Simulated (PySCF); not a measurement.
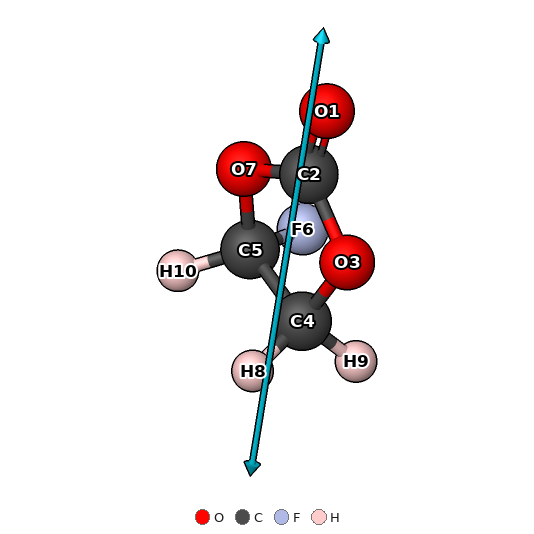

The double arrow shows the direction of the transition dipole to excited singlet state 4 (its length means nothing). Computed geometry: PBE0-D3(BJ)/def2-SVP optimisation. No frequency run is at hand to confirm it as a minimum. Properties computed with TDDFT PBE0/def2-SVPD, vertical, gas phase, core orbitals frozen in the response (PySCF 2.14.0).

Question: Where does the transition lie, and how strong is it?

Answer: 8.79 eV (141 nm), oscillator strength 0.13, mainly HOMO−1 → LUMO+1 (weight 0.56); transition dipole 1.98 D.

The TDDFT PBE0/def2-SVPD run behind this (10 atoms in its input) needed 54 s on one thread (processor not recorded).
